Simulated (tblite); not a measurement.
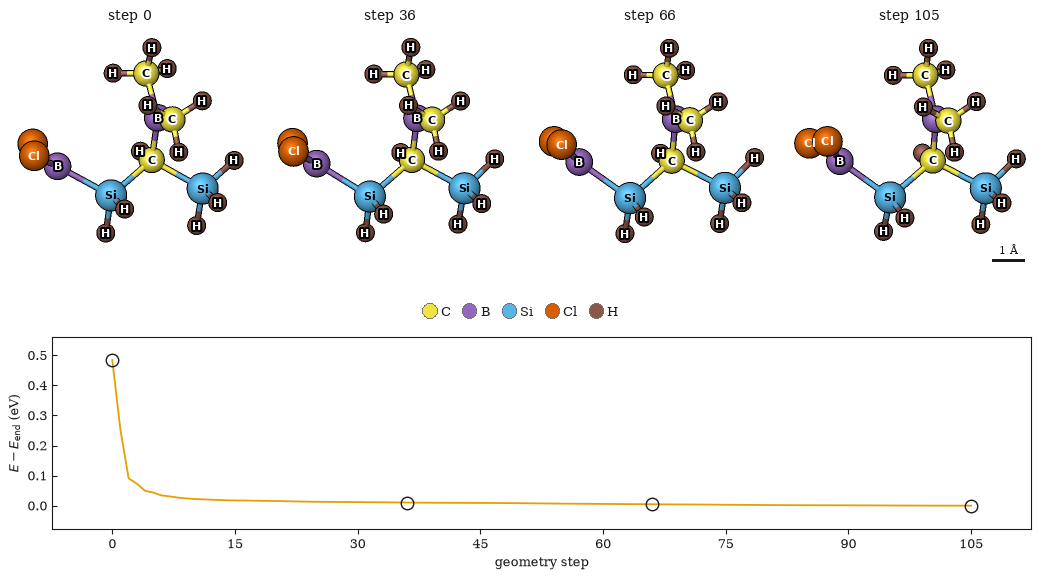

Frames of a relaxation of C$_{3}$H$_{12}$B$_{2}$Cl$_{2}$Si$_{2}$, marked on the history of the run. The picture is a ball-and-stick view, seen at a tilt.

Method: GFN2-xTB geometry optimisation, gas phase in tblite 0.8.0. 

What happens along the run?

Answer. Over 105 geometry steps the energy falls by 0.484 eV. A Cl atom moves most after the best rigid fit: 0.62 Å. By element the largest moves are Cl 0.62 Å, H 0.32 Å, B 0.21 Å, C 0.14 Å, Si 0.10 Å. Some distances before and after: B–Cl 1.849 → 1.721 Å, C–Si 1.860 → 1.909 Å, B–Si 1.940 → 1.987 Å, C–Si 1.872 → 1.918 Å. Bond angles that change, for instance: B–Si–H 109.0° → 113.9°, C–Si–B 110.2° → 105.4°, H–C–H 110.4° → 105.7°. From step 0 to 36: a Cl atom moves most (0.18 Å), energy −0.474 eV. From step 36 to 66: a Cl atom moves most (0.34 Å), energy −0.006 eV. From step 66 to 105: a Cl atom moves most (0.22 Å), energy −0.005 eV.

The GFN2-xTB geometry optimisation behind this (21 atoms in its input) took 2.1 s on one thread of Arm Neoverse N1, with a peak memory of 0.18 GiB. The host was shared with other jobs, which can slow a run.
